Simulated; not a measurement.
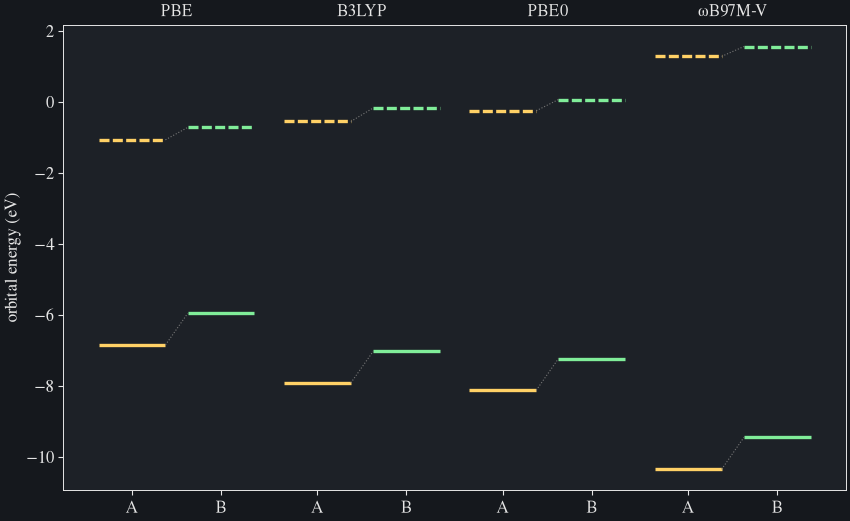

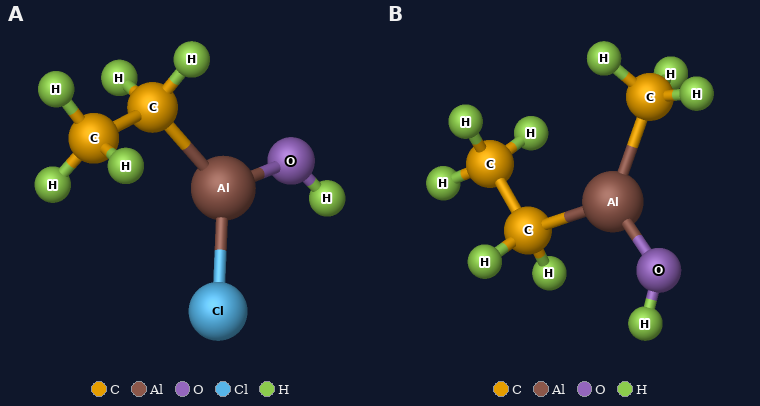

One change: A, C₂H₆AlClO (SMILES C[CH2][Al]([OH])[Cl]), becomes B, C₃H₉AlO (SMILES C[CH2][Al]([CH3])[OH]). Cl on Al is replaced by CH₃. HOMO (solid) and LUMO (dashed) computed in def2-TZVPP at PBE0-D4/def2-TZVP geometries, both minima by their frequencies, gas phase. Empty levels above zero depend strongly on the basis.

### What does the change do to HOMO and LUMO?

PBE: the HOMO rises by 0.89 eV, the LUMO rises by 0.35 eV, and the separation goes from 5.78 to 5.24 eV. B3LYP: the HOMO rises by 0.89 eV, the LUMO rises by 0.38 eV, and the separation goes from 7.37 to 6.86 eV. PBE0: the HOMO rises by 0.89 eV, the LUMO rises by 0.32 eV, and the separation goes from 7.88 to 7.30 eV. ωB97M-V: the HOMO rises by 0.90 eV, the LUMO rises by 0.28 eV, and the separation goes from 11.63 to 11.01 eV.

### Do the functionals agree on the effect?

They agree on the direction for both levels; the HOMO shift lies between 0.89 and 0.90 eV and the LUMO shift between 0.28 and 0.38 eV, while the separations themselves differ by up to 5.9 eV between functionals.

Note: one conformer of each flexible molecule.
